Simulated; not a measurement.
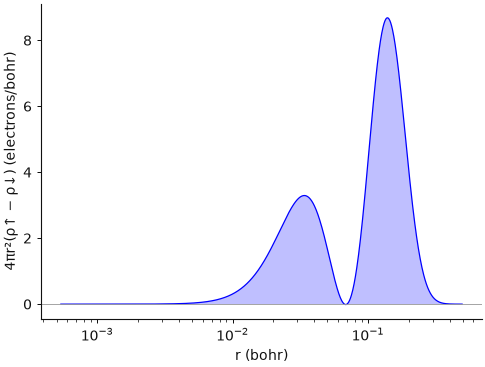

System: the neptunium ion Np⁸⁰⁺, configuration [Ne] 3s2 3p1 (high spin). Theory: non-relativistic Kohn-Sham, TPSS, spin-polarised, spherical densities, point nucleus (computed with the in-house radial solver).

The plot shows the radial spin density.

Read the plot.

Answer. The curve integrates to 1 unpaired electron, held by 3p (+1). Its largest value, 8.68 electrons/bohr, lies near r = 0.14 bohr. Regions of the opposite sign are negligible. At the nucleus the spin density is 8.14 bohr⁻³.

Time and hardware: the run behind this needed 0.12 s of wall time on one thread (processor not recorded).
